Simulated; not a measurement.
# CH5Ge: geometry relaxation

- system: CH5Ge, multiplicity 2
- method: wB97X-V/def2-SVP, UKS

Figures and captions count atoms from 1; the log counts them from 0 in places.

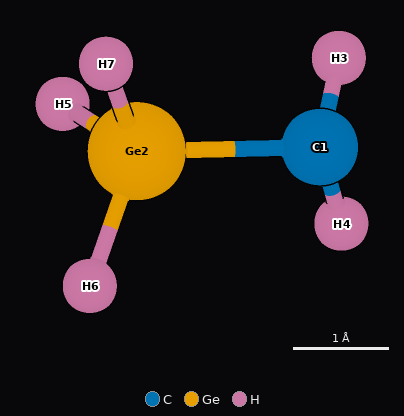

Figure 1. The input geometry (ball-and-stick view, seen at a tilt; atoms are numbered from 1 in the order of the input). Sticks mark near contacts.

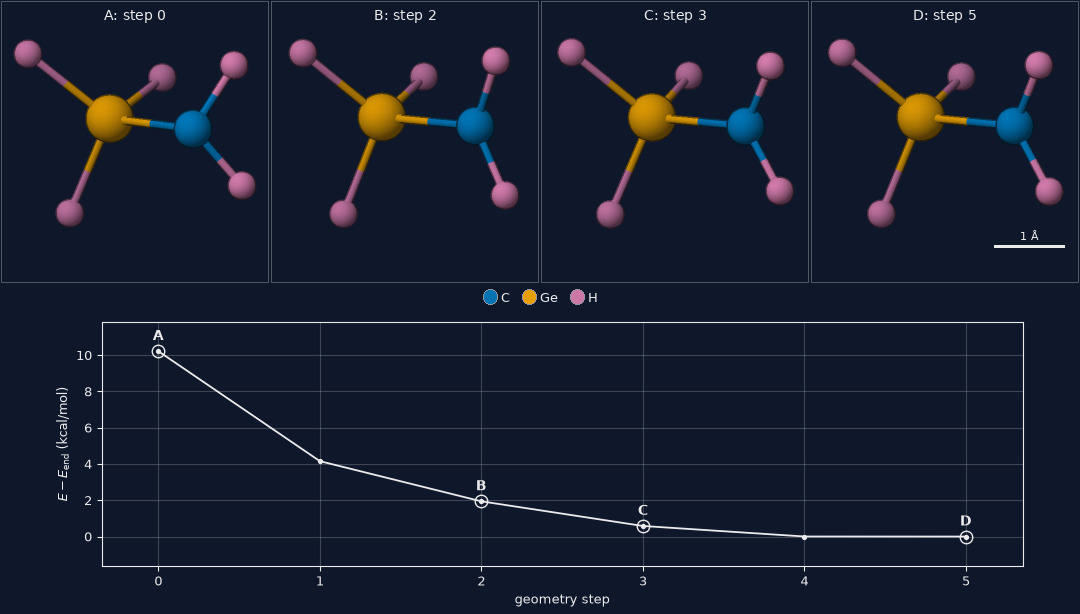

Figure 2. Frames of the relaxation (ball-and-stick view, seen at a tilt) above the curves, on which the letters mark them (the first geometry is step 0 here and step 1 in the log).

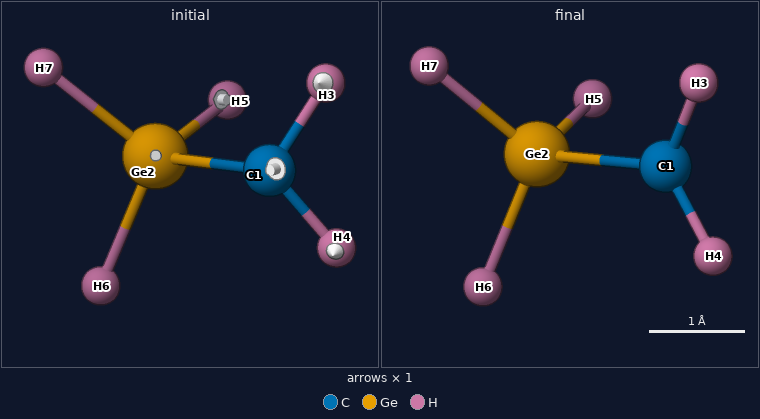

Figure 3. Before (left) and after (right) the relaxation, at one scale (ball-and-stick view, seen at a tilt). The white arrows give the displacements, at true length. The atom that moves furthest after the best rigid fit is C1 (0.32 Å). By element the largest moves are C 0.32 Å, H 0.28 Å, Ge 0.09 Å. Among the contacts that change: C1–Ge2 1.962 → 1.924 Å. Among the angles that change: Ge2–C1–H3 106.7° → 122.0°, Ge2–C1–H4 107.9° → 122.3°, H3–C1–H4 106.4° → 115.7°. After 5 geometry steps the energy has fallen by 10.2 kcal/mol. Largest force component: 2.2 eV/Å at the start, 0.0047 eV/Å at the end. (Atoms are counted from 1 in the order of the input.)

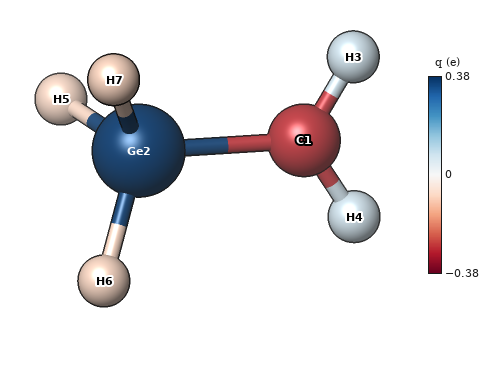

Figure 4. Mulliken charges, as the colour of each atom (ball-and-stick view, seen at a tilt; atoms are numbered from 1 in the order of the input; Mulliken charges depend strongly on the basis). By element: C −0.28, Ge +0.36 and H −0.08 to +0.08 e.

The input that produced these results follows, with the program's output.

## Input file
```yaml
crystal:
  periodic: [false, false, false]
  atoms:
    - {symbol: C, position_ang: [0.339950, -0.164700, -0.940670]}
    - {symbol: Ge, position_ang: [-0.357840, 1.442150, -1.825170]}
    - {symbol: H, position_ang: [1.359330, -0.310640, -1.311300]}
    - {symbol: H, position_ang: [-0.243350, -1.023440, -1.291830]}
    - {symbol: H, position_ang: [0.040890, 1.437230, -3.312590]}
    - {symbol: H, position_ang: [-1.892890, 1.528870, -1.742710]}
    - {symbol: H, position_ang: [0.232900, 2.701760, -1.161270]}
basis:
  gaussian:
    orbitals: def2-SVP
hamiltonian:
  xc: {name: wB97X-V}
magnetization:
  spin_polarized: true
  initial_magnetization: 1
relax: {}
```

Command:
```bash
dft run run.yaml --threads 8 --pin off --max-ram 17400MiB --events-out events.jsonl --progress --plain --runs-dir runs
```

## Log
```
The last accepted step is kept in runs//last_step.txt (removed where the run ends without a failure and the disk answers)
Functional definition: wB97X-V
  name "wB97X-V"
  parameter omega = 0.3/bohr
  parameter cx = 0.167
  parameter cx1 = 0.603
  parameter cx2 = 1.194
  parameter css0 = 0.556
  parameter css1 = -0.257
  parameter cos0 = 1.219
  parameter cos1 = -1.850
  parameter b = 6.0
  parameter c = 0.01
  exchange = spin_sum(e_x_unif_sr(omega)*poly(b97_u_x, 1 - cx, cx1, cx2)) + cx*exact_x_sr(omega) + exact_x_lr(omega)
  correlation = spin_sum(e_c_pw_same_spin*poly(b97_u_same, css0, css1))
      + integral(e_c_pw_opposite_spin*poly(b97_u_opposite, cos0, cos1)) + vv10(b, c)
780 factors; integrals over basis functions are off by at most 3.5e-4 eV
233 factors; integrals over basis functions are off by at most 5.2e-7 eV
mean field evaluation 1: about -57619.4297 eV, gradient 1.7e1 eV
mean field evaluation 2: about -57620.1240 eV, gradient 1.3e1 eV
mean field evaluation 4: about -57620.7924 eV, gradient 8.5e-1 eV
mean field evaluation 8: about -57620.8074 eV, gradient 2.6e-2 eV
mean field evaluation 16: about -57620.8074 eV, gradient 8.2e-5 eV
mean field -57620.80742212 eV, -2117.5256159769 hartree, gradient 8.2e-5 eV, S^2 0.753234; 0 other end points of the search recorded, 0 dependent functions left out
the calculation of the forces begins
reference -57620.80742069 eV, -2117.5256159244 hartree; 22, 21 occupied and 49, 50 virtual orbitals, 780 factors
relax step   1: F+E_penalty+E_count = -57620.80742212 eV  Δ(F+E_penalty+E_count) = +0.000e0 eV  max|allowed force component| = 2.194e0 eV/Å  Δτ_max = 0.0000 Å  (28 SCF iters, accepted)
these checks for a lower state are left out or cut short: starts, cluster_reference, orbital_swaps, neighbouring_geometries, increment
780 factors; integrals over basis functions are off by at most 5.0e-4 eV
233 factors; integrals over basis functions are off by at most 5.3e-7 eV
mean field -57621.07042807 eV, -2117.5352812672 hartree, gradient 1.6e-5 eV, S^2 0.754020; 0 other end points of the search recorded, 0 dependent functions left out
the calculation of the forces begins
reference -57621.07042658 eV, -2117.5352812124 hartree; 22, 21 occupied and 49, 50 virtual orbitals, 780 factors
relax step   2: F+E_penalty+E_count = -57621.07042807 eV  Δ(F+E_penalty+E_count) = -2.630e-1 eV  max|allowed force component| = 1.485e0 eV/Å  Δτ_max = 0.1932 Å  (33 SCF iters, accepted)
these checks for a lower state are left out or cut short: starts, cluster_reference, orbital_swaps, neighbouring_geometries, increment
780 factors; integrals over basis functions are off by at most 4.1e-4 eV
233 factors; integrals over basis functions are off by at most 5.5e-7 eV
mean field -57621.16653314 eV, -2117.5388130635 hartree, gradient 2.1e-5 eV, S^2 0.753818; 0 other end points of the search recorded, 0 dependent functions left out
the calculation of the forces begins
reference -57621.16653166 eV, -2117.5388130092 hartree; 22, 21 occupied and 49, 50 virtual orbitals, 780 factors
relax step   3: F+E_penalty+E_count = -57621.16653314 eV  Δ(F+E_penalty+E_count) = -9.611e-2 eV  max|allowed force component| = 7.285e-1 eV/Å  Δτ_max = 0.1766 Å  (32 SCF iters, accepted)
these checks for a lower state are left out or cut short: starts, cluster_reference, orbital_swaps, neighbouring_geometries, increment
780 factors; integrals over basis functions are off by at most 4.1e-4 eV
233 factors; integrals over basis functions are off by at most 5.7e-7 eV
mean field evaluation 32: about -57621.1826 eV, gradient 2.9e0 eV
mean field -57621.22545303 eV, -2117.5409783293 hartree, gradient 5.0e-5 eV, S^2 0.753806; 0 other end points of the search recorded, 0 dependent functions left out
the calculation of the forces begins
reference -57621.22545154 eV, -2117.5409782747 hartree; 22, 21 occupied and 49, 50 virtual orbitals, 780 factors
relax step   4: F+E_penalty+E_count = -57621.22545303 eV  Δ(F+E_penalty+E_count) = -5.892e-2 eV  max|allowed force component| = 6.018e-1 eV/Å  Δτ_max = 0.1307 Å  (29 SCF iters, accepted)
these checks for a lower state are left out or cut short: starts, cluster_reference, orbital_swaps, neighbouring_geometries, increment
780 factors; integrals over basis functions are off by at most 4.4e-4 eV
233 factors; integrals over basis functions are off by at most 5.6e-7 eV
mean field -57621.25063254 eV, -2117.5419036592 hartree, gradient 4.7e-5 eV, S^2 0.753779; 0 other end points of the search recorded, 0 dependent functions left out
the calculation of the forces begins
reference -57621.25063105 eV, -2117.5419036046 hartree; 22, 21 occupied and 49, 50 virtual orbitals, 780 factors
relax step   5: F+E_penalty+E_count = -57621.25063254 eV  Δ(F+E_penalty+E_count) = -2.518e-2 eV  max|allowed force component| = 6.377e-2 eV/Å  Δτ_max = 0.0486 Å  (29 SCF iters, accepted)
these checks for a lower state are left out or cut short: starts, cluster_reference, orbital_swaps, neighbouring_geometries, increment
780 factors; integrals over basis functions are off by at most 4.4e-4 eV
233 factors; integrals over basis functions are off by at most 5.6e-7 eV
mean field -57621.25076926 eV, -2117.5419086839 hartree, gradient 2.2e-5 eV, S^2 0.753783; 0 other end points of the search recorded, 0 dependent functions left out
the calculation of the forces begins
reference -57621.25076778 eV, -2117.5419086292 hartree; 22, 21 occupied and 49, 50 virtual orbitals, 780 factors
relax step   6: F+E_penalty+E_count = -57621.25076926 eV  Δ(F+E_penalty+E_count) = -1.367e-4 eV  max|allowed force component| = 4.729e-3 eV/Å  Δτ_max = 0.0044 Å  (26 SCF iters, accepted)
780 factors; integrals over basis functions are off by at most 4.4e-4 eV
233 factors; integrals over basis functions are off by at most 5.6e-7 eV
mean field evaluation 64: about -57621.2508 eV, gradient 1.6e-5 eV
mean field -57621.25076926 eV, -2117.5419086839 hartree, gradient 2.2e-5 eV, S^2 0.753783; 1 other end points of the search recorded, 0 dependent functions left out
the calculation of the forces begins
reference -57621.25076778 eV, -2117.5419086292 hartree; 22, 21 occupied and 49, 50 virtual orbitals, 780 factors
Total energy: -57621.25076778 eV, -2117.5419086292 hartree
Atom 0 at     0.351416    -0.202262    -1.256265 Å, force    -0.004104     0.004191    -0.000961 eV/Å
Atom 1 at    -0.358202     1.463393    -1.907178 Å, force    -0.000014    -0.004729     0.004587 eV/Å
Atom 2 at     1.418902    -0.337424    -1.046495 Å, force     0.001050    -0.000288     0.000714 eV/Å
Atom 3 at    -0.277936    -1.086641    -1.104377 Å, force     0.000856    -0.000459    -0.000764 eV/Å
Atom 4 at    -0.051769     1.639723    -3.407769 Å, force    -0.000271     0.001645    -0.000621 eV/Å
Atom 5 at    -1.882458     1.491993    -1.712056 Å, force     0.001932    -0.000332    -0.000770 eV/Å
Atom 6 at     0.279037     2.642448    -1.151399 Å, force     0.000551    -0.000028    -0.002185 eV/Å
Dipole moment:     0.039113    -0.093592     0.031810 e Å
```

## Trajectory as extended XYZ (Å, eV, eV/Å), 6 frames, from step=1 to step=6
```
7
Properties=species:S:1:pos:R:3:forces:R:3 step=1 energy=-57620.80742
C     0.3399   -0.1647   -0.9407   -0.3408   0.4966  -2.1945
Ge   -0.3578    1.4422   -1.8252   -0.1015   0.2691   0.8291
H     1.3593   -0.3106   -1.3113    0.6043  -0.1231   0.7344
H    -0.2434   -1.0234   -1.2918   -0.2618  -0.4687   0.7246
H     0.0409    1.4372   -3.3126    0.0836  -0.1305   0.0010
H    -1.8929    1.5289   -1.7427    0.0315  -0.0534   0.0092
H     0.2329    2.7018   -1.1613   -0.0152   0.0100  -0.1039
7
Properties=species:S:1:pos:R:3:forces:R:3 step=2 energy=-57621.07043
C     0.3245   -0.1552   -1.1330    0.8415  -1.4851  -0.5013
Ge   -0.3890    1.5180   -1.8320    0.2394  -0.5849   0.0378
H     1.4477   -0.3850   -1.2014   -1.3655   0.5993   0.2664
H    -0.2458   -1.1404   -1.2086    0.3464   1.2731   0.2390
H     0.0331    1.4625   -3.3134   -0.0948   0.2450  -0.1000
H    -1.9218    1.5537   -1.7298    0.0454   0.0168   0.0370
H     0.2303    2.7576   -1.1674   -0.0124  -0.0641   0.0211
7
Properties=species:S:1:pos:R:3:forces:R:3 step=3 energy=-57621.16653
C     0.3605   -0.2193   -1.2451   -0.3429   0.7285  -0.2538
Ge   -0.3476    1.4449   -1.8929   -0.0114   0.0177  -0.0195
H     1.4459   -0.2579   -1.0875   -0.1861  -0.6548   0.1694
H    -0.3638   -1.0365   -1.1281    0.6291  -0.3005   0.1856
H    -0.0297    1.5980   -3.3887   -0.0031   0.0717  -0.0986
H    -1.8672    1.4577   -1.7031   -0.1131   0.0458  -0.0058
H     0.2809    2.6243   -1.1401    0.0275   0.0917   0.0227
7
Properties=species:S:1:pos:R:3:forces:R:3 step=4 energy=-57621.22545
C     0.3601   -0.2247   -1.2384   -0.2421   0.6018  -0.2939
Ge   -0.3558    1.4454   -1.9092   -0.1049   0.3087  -0.0575
H     1.4185   -0.3633   -1.0442    0.4095   0.0046   0.0693
H    -0.2595   -1.0999   -1.0813   -0.2991  -0.3350   0.0593
H    -0.0590    1.6868   -3.4224   -0.0160  -0.1996   0.2860
H    -1.9008    1.5098   -1.7261    0.3376  -0.1069  -0.0016
H     0.2756    2.6570   -1.1639   -0.0850  -0.2736  -0.0616
7
Properties=species:S:1:pos:R:3:forces:R:3 step=5 energy=-57621.25063
C     0.3522   -0.2043   -1.2553   -0.0106   0.0638  -0.0226
Ge   -0.3565    1.4625   -1.9073   -0.0127  -0.0144   0.0111
H     1.4197   -0.3392   -1.0486    0.0177  -0.0114   0.0073
H    -0.2787   -1.0862   -1.1023   -0.0117  -0.0289   0.0061
H    -0.0523    1.6411   -3.4074    0.0094  -0.0031  -0.0090
H    -1.8803    1.4935   -1.7131   -0.0109  -0.0099   0.0011
H     0.2749    2.6438   -1.1517    0.0189   0.0039   0.0060
7
Properties=species:S:1:pos:R:3:forces:R:3 step=6 energy=-57621.25077
C     0.3514   -0.2023   -1.2563   -0.0041   0.0042  -0.0010
Ge   -0.3582    1.4634   -1.9072    0.0000  -0.0047   0.0046
H     1.4189   -0.3374   -1.0465    0.0010  -0.0003   0.0007
H    -0.2779   -1.0866   -1.1044    0.0009  -0.0005  -0.0008
H    -0.0518    1.6397   -3.4078   -0.0003   0.0016  -0.0006
H    -1.8825    1.4920   -1.7121    0.0019  -0.0003  -0.0008
H     0.2790    2.6424   -1.1514    0.0006   0.0000  -0.0022
```

## Key numbers

- outcome: converged
- total energy: −2117.541909 hartree
- basis functions: 71
- largest force: 0.007 eV/Å
- ⟨S²⟩: 0.754
- SCF solution under orbital rotations: stable
- dipole moment: 0.51 D
- hardware: 8 threads of Arm Neoverse V1, 24 GiB of memory available, shared host
- wall time: 11 s (CPU time 75 s)
- peak memory: 0.29 GiB
